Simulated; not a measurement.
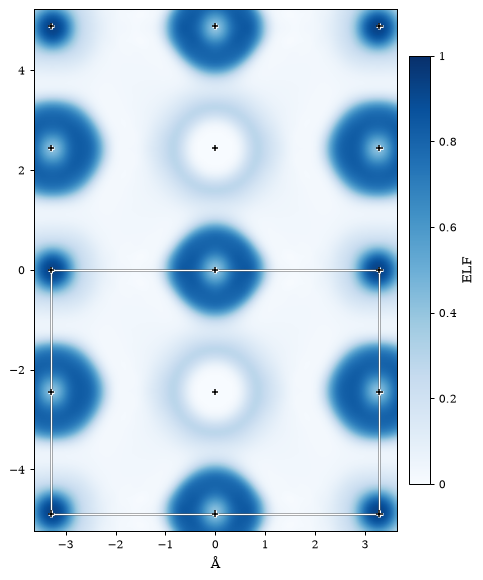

The electron localisation function on a plane through atoms (crosses mark nuclei in the plane).

These are results of an electronic-structure code, DFT, r2SCAN+rVV10, plane waves, PAW, not measurements.

Candidates:
A. CuSbF6, a = 3.45 Å, b = 3.45 Å, c = 6.58 Å, α = 90.00°, β = 90.00°, γ = 90.00°. Space group P4/mmm; a cell that goes back to a database of computed crystals (as listed there, or changed since), not necessarily the ambient phase; started from the TaNbAl6-123 prototype, which need not be the ambient phase; computed without spin polarisation.
B. Tl2GeF4, a = 6.76 Å, b = 6.76 Å, c = 3.23 Å, α = 90.00°, β = 90.00°, γ = 90.00°. Space group P-42m; a cell that goes back to a database of computed crystals (as listed there, or changed since), not necessarily the ambient phase; started from the Cu2WS4-111 prototype, which need not be the ambient phase.
C. Al2SnS4, a = 6.50 Å, b = 6.50 Å, c = 3.22 Å, α = 90.00°, β = 90.00°, γ = 90.00°. Space group P4/mmm; a cell that goes back to a database of computed crystals (as listed there, or changed since), not necessarily the ambient phase; started from the K2PdCl4-123 prototype, which need not be the ambient phase.

### Which candidate gave the map?

Candidate A: CuSbF6 on the (11̄0) plane of the conventional cell, which holds Cu, F and Sb. Cu–F (2.44 Å): the ELF is about 0.05 at the midpoint: no shared electron pair shows on this line. Sb–F (2.44 Å): the ELF is about 0.15 at the midpoint; no shared electron pair shows on this line.

Wall times: r2SCAN+rVV10 single point (7 atoms), 4.3 s; r2SCAN+rVV10 relaxation (2 runs, 7 to 8 atoms), 37 to 78 s each. They ran on 4 threads of various AMD EPYC and Intel Xeon processors. Launch command: `dft run input.yaml --threads 4 --pin off --max-ram 4608MiB --backend cpu --events-out ev --progress --plain --runs-dir out`. The times give a sense of scale, and aren't a controlled comparison. The hosts were shared, so the times are rough. The program was a development build.
